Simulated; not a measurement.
## Run report: Si2H8O, geometry relaxation (part 1 of 2)

Si2H8O, computed with RKS PBE/6-31G*.

The input holds or restrains some coordinates. It belongs to a series of runs on one base structure; here: pulled along the bonds that form and break, towards end A. Figures and captions count atoms from 1; the log counts them from 0 in places.

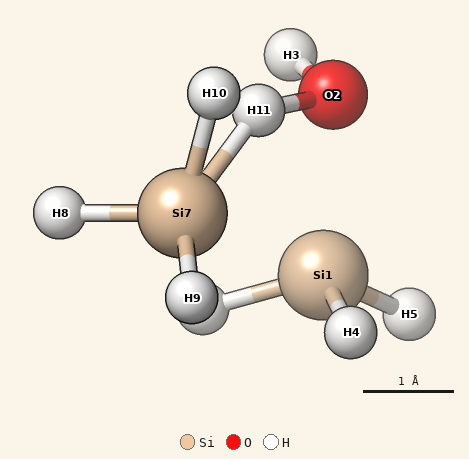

**Figure 1.** The input geometry (ball-and-stick view, seen at a tilt; atoms are numbered from 1 in the order of the input). Bond lengths as drawn: H–O 1.01 to 1.23 Å and H–Si 1.46 to 1.61 Å.

### Input
```yaml
crystal:
  periodic: [false, false, false]
  atoms:
    - { symbol: Si, position_ang: [0.0, 0.0, 0.0] }
    - { symbol: O, position_ang: [0.0, 0.0, 2.03] }
    - { symbol: H, position_ang: [-0.9095, -0.2814, 2.3671] }
    - { symbol: H, position_ang: [1.3768, 0.0, -0.4862] }
    - { symbol: H, position_ang: [-0.6877, 1.1914, -0.4862] }
    - { symbol: H, position_ang: [-0.6877, -1.1914, -0.4862] }
    - { symbol: Si, position_ang: [1.3153, -1.9973, 0.7946] }
    - { symbol: H, position_ang: [0.4966, -3.1999, 0.6724] }
    - { symbol: H, position_ang: [2.5185, -2.1437, -0.0193] }
    - { symbol: H, position_ang: [1.6939, -1.807, 2.1918] }
    - { symbol: H, position_ang: [0.6714, -1.0196, 1.9036] }
basis:
  gaussian: { orbitals: "6-31G*" }
hamiltonian:
  xc: pbe
relax:
  f_tol: 0.15
  max_steps: 25
  restrain:
    - { distance: [0, 6], at: 3.42, k: 30.0 }
    - { distance: [10, 1], at: 2.21, k: 30.0 }
    - { distance: [0, 1], at: 1.68, k: 30.0 }
    - { distance: [10, 6], at: 1.46, k: 30.0 }
output:
  orbitals: {}
```

Machine: 1 thread of Intel Xeon (Granite Rapids), 32 GiB of memory available, shared host.

Launch command:
```bash
dft run input.yaml --threads 1 --pin off --max-ram 2048MiB --backend cpu --events-out ev --progress --plain --runs-dir out
```

### Output
```
The last accepted step is kept in [file] (removed where the run ends without a failure and the disk answers)
Engine: dft, x86_64-unknown-linux-gnu
Functional definition: PBE
  parameter kappa = 0.804
  parameter beta = 0.06672455060314922
  exchange = pbe_x(kappa = kappa, mu = beta*pi^2/3)
  correlation = pbe_c(beta = beta)
915 factors; their error is unknown
mean field evaluation 1: about -17912.1188 eV, gradient 4.5e1 eV
mean field evaluation 2: about -17894.8281 eV, gradient 1.0e2 eV
mean field evaluation 4: about -17916.0988 eV, gradient 5.4e0 eV
mean field evaluation 8: about -17916.2114 eV, gradient 1.3e-1 eV
mean field evaluation 16: about -17916.1355 eV, gradient 3.1e-5 eV
mean field -17916.13554936 eV, -658.4058374463 hartree, gradient 3.1e-5 eV, S^2 0.000000; 0 other end points of the search recorded, 0 dependent functions left out
the calculation of the forces begins
reference -17916.13558823 eV, -658.4058388744 hartree; 22, 22 occupied and 47, 47 virtual orbitals, 915 factors
relax step   1: F+E_penalty+E_count = -17916.13554936 eV  Δ(F+E_penalty+E_count) = +0.000e0 eV  max|allowed force component| = 1.856e0 eV/Å  E_restraint = 28.82014430 eV  max|allowed force component, restraints' pulls added| = 2.541e1 eV/Å  Δτ_max = 0.0000 Å  (26 SCF iters, accepted)
  distance Si 0 - Si 6 = 2.5200 Å
  distance H 10 - O 1 = 1.2273 Å
  distance Si 0 - O 1 = 2.0300 Å
  distance H 10 - Si 6 = 1.6126 Å
these checks for a lower state are left out or cut short: starts, cluster_reference, orbital_swaps, neighbouring_geometries, increment
915 factors; their error is unknown
mean field -17916.27901730 eV, -658.4111097956 hartree, gradient 1.1e-5 eV, S^2 0.000000; 0 other end points of the search recorded, 0 dependent functions left out
[... from here on the field's lines of each further geometry are left out, up to the last ...]
relax step   2: F+E_penalty+E_count = -17916.27901730 eV  Δ(F+E_penalty+E_count) = -1.435e-1 eV  max|allowed force component| = 3.369e0 eV/Å  E_restraint = 13.13909114 eV  max|allowed force component, restraints' pulls added| = 1.761e1 eV/Å  Δτ_max = 0.1948 Å  (32 SCF iters, accepted)
relax step   3: F+E_penalty+E_count = -17916.59052164 eV  Δ(F+E_penalty+E_count) = -3.115e-1 eV  max|allowed force component| = 4.254e0 eV/Å  E_restraint = 3.83691356 eV  max|allowed force component, restraints' pulls added| = 8.459e0 eV/Å  Δτ_max = 0.1949 Å  (32 SCF iters, accepted)
relax step   4: F+E_penalty+E_count = -17917.72276367 eV  Δ(F+E_penalty+E_count) = -1.132e0 eV  max|allowed force component| = 2.629e0 eV/Å  E_restraint = 0.31173712 eV  max|allowed force component, restraints' pulls added| = 2.263e0 eV/Å  Δτ_max = 0.1949 Å  (31 SCF iters, accepted)
relax step   5: F+E_penalty+E_count = -17918.71666314 eV  Δ(F+E_penalty+E_count) = -9.939e-1 eV  max|allowed force component| = 1.624e0 eV/Å  E_restraint = 0.05628373 eV  max|allowed force component, restraints' pulls added| = 1.731e0 eV/Å  Δτ_max = 0.1950 Å  (26 SCF iters, accepted)
relax step   6: F+E_penalty+E_count = -17919.42610884 eV  Δ(F+E_penalty+E_count) = -7.094e-1 eV  max|allowed force component| = 1.333e0 eV/Å  E_restraint = 0.01815449 eV  max|allowed force component, restraints' pulls added| = 1.333e0 eV/Å  Δτ_max = 0.1965 Å  (27 SCF iters, accepted)
relax step   7: F+E_penalty+E_count = -17919.89664268 eV  Δ(F+E_penalty+E_count) = -4.705e-1 eV  max|allowed force component| = 8.827e-1 eV/Å  E_restraint = 0.00404561 eV  max|allowed force component, restraints' pulls added| = 8.827e-1 eV/Å  Δτ_max = 0.1913 Å  (25 SCF iters, accepted)
relax step   8: F+E_penalty+E_count = -17920.15409151 eV  Δ(F+E_penalty+E_count) = -2.574e-1 eV  max|allowed force component| = 4.742e-1 eV/Å  E_restraint = 0.00223459 eV  max|allowed force component, restraints' pulls added| = 4.742e-1 eV/Å  Δτ_max = 0.2000 Å  (24 SCF iters, accepted)
relax step   9: F+E_penalty+E_count = -17920.25803247 eV  Δ(F+E_penalty+E_count) = -1.039e-1 eV  max|allowed force component| = 5.195e-1 eV/Å  E_restraint = 0.00668628 eV  max|allowed force component, restraints' pulls added| = 1.757e-1 eV/Å  Δτ_max = 0.2000 Å  (21 SCF iters, accepted)
relax step  10: F+E_penalty+E_count = -17920.28378550 eV  Δ(F+E_penalty+E_count) = -2.575e-2 eV  max|allowed force component| = 6.868e-1 eV/Å  E_restraint = 0.00868337 eV  max|allowed force component, restraints' pulls added| = 2.114e-1 eV/Å  Δτ_max = 0.2000 Å  (23 SCF iters, accepted)
relax step  11: F+E_penalty+E_count = -17920.27171393 eV  Δ(F+E_penalty+E_count) = +1.207e-2 eV  max|allowed force component| = 6.232e-1 eV/Å  E_restraint = 0.00809029 eV  max|allowed force component, restraints' pulls added| = 4.520e-1 eV/Å  Δτ_max = 0.1271 Å  (22 SCF iters, rejected (line search))
the calculation of the forces begins
reference -17920.29110684 eV, -658.5585513668 hartree; 22, 22 occupied and 47, 47 virtual orbitals, 915 factors
relax step  12: F+E_penalty+E_count = -17920.29106648 eV  Δ(F+E_penalty+E_count) = -7.281e-3 eV  max|allowed force component| = 6.277e-1 eV/Å  E_restraint = 0.00850897 eV  max|allowed force component, restraints' pulls added| = 1.170e-1 eV/Å  Δτ_max = 0.0636 Å  (21 SCF iters, accepted)
  distance Si 0 - Si 6 = 3.4307 Å
  distance H 10 - O 1 = 2.2231 Å
  distance Si 0 - O 1 = 1.6796 Å
  distance H 10 - Si 6 = 1.4768 Å
915 factors; their error is unknown
mean field evaluation 96: about -17920.0666 eV, gradient 9.4e0 eV
```

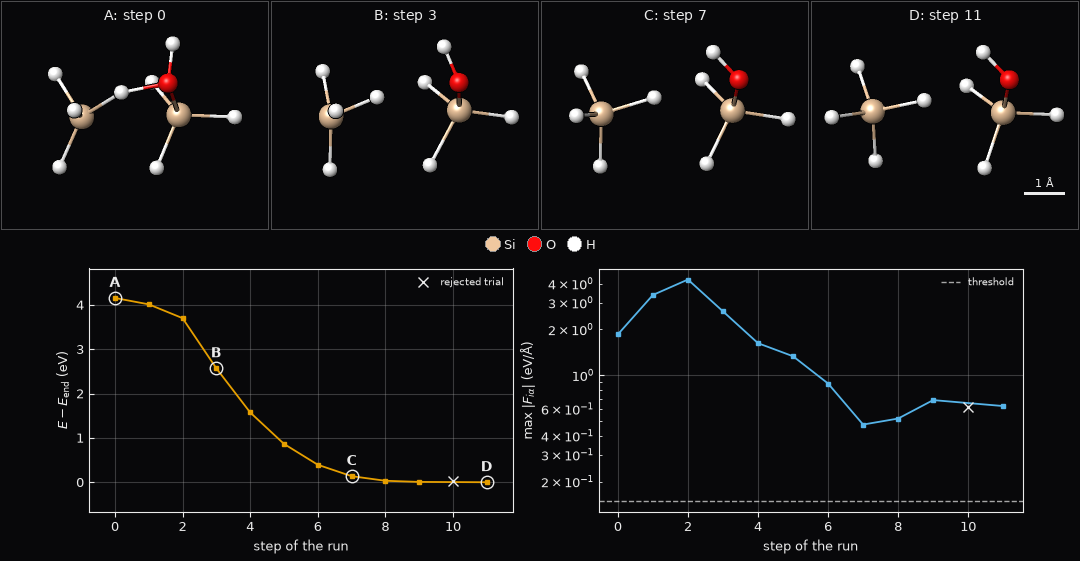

**Figure 2.** Frames of the restrained relaxation (ball-and-stick view, seen at a tilt) above the curves, on which the letters mark them (the first geometry is step 0 here and step 1 in the log).

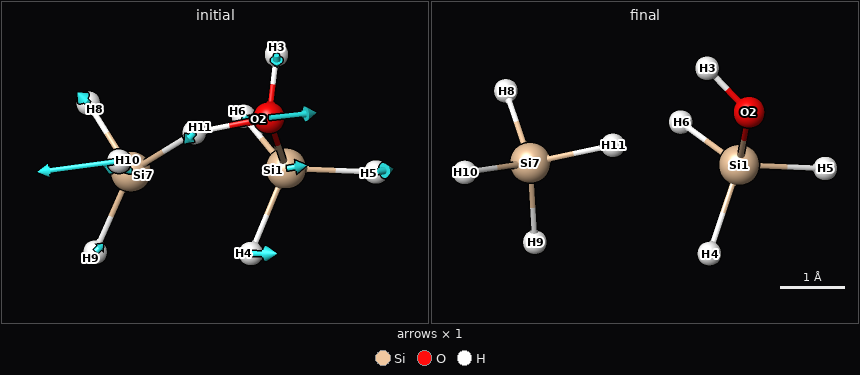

**Figure 3.** Before (left) and after (right) the restrained relaxation, at one scale (ball-and-stick view, seen at a tilt). The teal arrows give the displacements, at true length. H10 moves most after the best rigid fit: 1.35 Å. Largest moves by element: H 1.35 Å, O 0.88 Å, Si 0.63 Å. Distances before and after: O2–H11 1.227 → 2.223 Å, Si1–O2 2.030 → 1.680 Å, Si7–H11 1.613 → 1.477 Å, Si1–H6 1.459 → 1.505 Å. Among the angles that change: H10–Si7–H11 50.7° → 109.5°, H9–Si7–H11 140.6° → 109.8°, Si1–O2–H3 109.5° → 114.4°. The energy falls by 4.156 eV in 11 geometry steps. The largest force component goes from 1.9 to 0.63 eV/Å. The line search rejected the trial step at point 10 (counted from 0) and went back. (Atoms are counted from 1 in the order of the input.)

```
mean field -17920.29106648 eV, -658.5585498836 hartree, gradient 5.6e-5 eV, S^2 0.000000; 1 other end points of the search recorded, 0 dependent functions left out
the calculation of the forces begins
reference -17920.29110684 eV, -658.5585513668 hartree; 22, 22 occupied and 47, 47 virtual orbitals, 915 factors
Total energy: -17920.29110684 eV, -658.5585513668 hartree
Atom 0 at    -0.205053     0.308577    -0.001330 Å, force    -0.187993     0.320512    -0.222752 eV/Å
Atom 1 at    -0.554026     0.554722     1.623047 Å, force    -0.246166     0.199512     0.043586 eV/Å
Atom 2 at    -0.797681    -0.252619     2.109729 Å, force    -0.004350     0.038857     0.025328 eV/Å
Atom 3 at     1.250900     0.479020    -0.309413 Å, force     0.019175     0.009704     0.017792 eV/Å
Atom 4 at    -0.958338     1.356383    -0.762802 Å, force     0.006456    -0.010101    -0.038938 eV/Å
Atom 5 at    -0.638933    -1.043739    -0.500621 Å, force     0.001385    -0.013306     0.035855 eV/Å
Atom 6 at     1.536284    -2.363057     1.263459 Å, force     0.373737    -0.627674    -0.040103 eV/Å
Atom 7 at     0.490726    -3.389554     0.947433 Å, force    -0.011471     0.007626     0.002063 eV/Å
Atom 8 at     2.326580    -2.057180     0.032850 Å, force     0.014222    -0.007145    -0.024996 eV/Å
Atom 9 at     2.450794    -2.908271     2.319996 Å, force    -0.010330     0.006113    -0.000543 eV/Å
Atom 10 at     0.886346    -1.133182     1.759254 Å, force     0.045336     0.075902     0.202708 eV/Å
Dipole moment:    -0.037349    -0.288457     0.035786 e Å
```

### Trajectory as extended XYZ (Å, eV, eV/Å), 12 frames, from step=1 to step=12
```
11
Properties=species:S:1:pos:R:3:forces:R:3 step=1 energy=-17916.13555
Si    0.0000    0.0000    0.0000    0.9860  -1.5836   1.1262
O     0.0000    0.0000    2.0300   -1.6478   0.8220  -0.2321
H    -0.9095   -0.2814    2.3671    0.7032   0.4201  -0.2231
H     1.3768    0.0000   -0.4862    0.3812   1.0798  -1.0046
H    -0.6877    1.1914   -0.4862   -0.6235   1.0399   0.6796
H    -0.6877   -1.1914   -0.4862   -0.8871  -0.0578  -0.9220
Si    1.3153   -1.9973    0.7946    0.4479  -1.6366  -1.1159
H     0.4966   -3.1999    0.6724   -0.2366  -0.9189   0.2495
H     2.5185   -2.1437   -0.0193    0.7130   0.0104  -0.2423
H     1.6939   -1.8070    2.1918    1.1903  -1.0308   1.5091
H     0.6714   -1.0196    1.9036   -1.0265   1.8556   0.1756
11
Properties=species:S:1:pos:R:3:forces:R:3 step=2 energy=-17916.27902
Si   -0.0739    0.1094    0.0221    1.6462  -3.3688   2.4404
O    -0.0934    0.1330    1.9583   -1.1895   0.8606  -1.2598
H    -0.9172   -0.2721    2.3666    0.4987   0.5660  -0.7463
H     1.3599    0.0182   -0.4913   -0.5825   0.7701   0.1001
H    -0.7104    1.2293   -0.4860   -1.3056   2.2826  -0.3754
H    -0.6939   -1.1743   -0.4916   -0.3351   0.6261  -0.1705
Si    1.4119   -2.1516    0.8641   -0.2226  -0.4704  -0.2938
H     0.4882   -3.2278    0.6764   -0.5297  -1.2701   0.1804
H     2.5401   -2.1490   -0.0275    0.8789   0.2450  -0.4850
H     1.7165   -1.8241    2.2260    1.8289  -1.4464   2.2365
H     0.7598   -1.1400    1.8645   -0.6875   1.2054  -1.6266
11
Properties=species:S:1:pos:R:3:forces:R:3 step=3 energy=-17916.59052
Si   -0.1380    0.1888    0.0709    2.2156  -4.2540   2.3104
O    -0.1939    0.2795    1.8780   -1.2133   0.1816  -0.9715
H    -0.9127   -0.2642    2.3492    0.9644   0.8512  -1.1963
H     1.3417    0.0251   -0.4762   -1.1358   0.7394   0.6023
H    -0.7322    1.2677   -0.4998   -1.5655   2.7824  -1.0956
H    -0.6933   -1.1599   -0.4851   -0.1918   1.0432   0.2316
Si    1.4877   -2.2747    0.9193    0.1376  -0.5278  -0.0444
H     0.4779   -3.2475    0.6778   -0.6964  -1.2480   0.0872
H     2.5520   -2.1417   -0.0368    0.6664   0.4543  -0.5779
H     1.7493   -1.8508    2.2618    2.1817  -1.6840   2.4149
H     0.8491   -1.2710    1.8225   -1.3628   1.6618  -1.7607
```

The PBE/6-31G* relaxation behind this (11 atoms in its input) took 16 s of wall time on one thread of Intel Xeon 6975P-C (Granite Rapids). The machine was shared, so the time is rough. The program was a development build.
